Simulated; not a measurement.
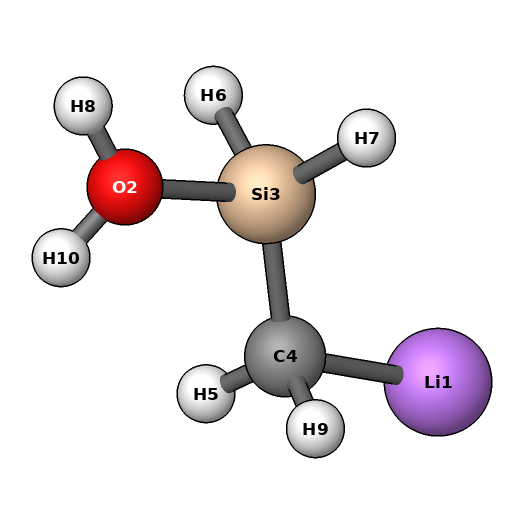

The questions are on Mulliken charges. Charge +1, singlet. Computed geometry: PBE0-D4/def2-TZVP optimisation. No frequency run is at hand to confirm it as a minimum. Method: RKS PBE0-D4/def2-TZVP.

Which atom carries the highest charge (most positive or least negative)?

Li1 (0.88 e).

And the lowest?

C4 (−1.00 e).

List the Mulliken charges.

```
atom  value (e)
 Li1       0.88
  O2      −0.46
 Si3       0.32
  C4      −1.00
  H5       0.21
  H6       0.03
  H7       0.03
  H8       0.39
  H9       0.21
 H10       0.40
```

Mulliken values depend strongly on the basis set and can even reverse the polarity of a bond.

Timing: the PBE0-D4/def2-TZVP run behind this (10 atoms in its input) took 37 s of wall time on 2 threads of Arm Neoverse V2. The host was shared with other jobs. The program was a development build.
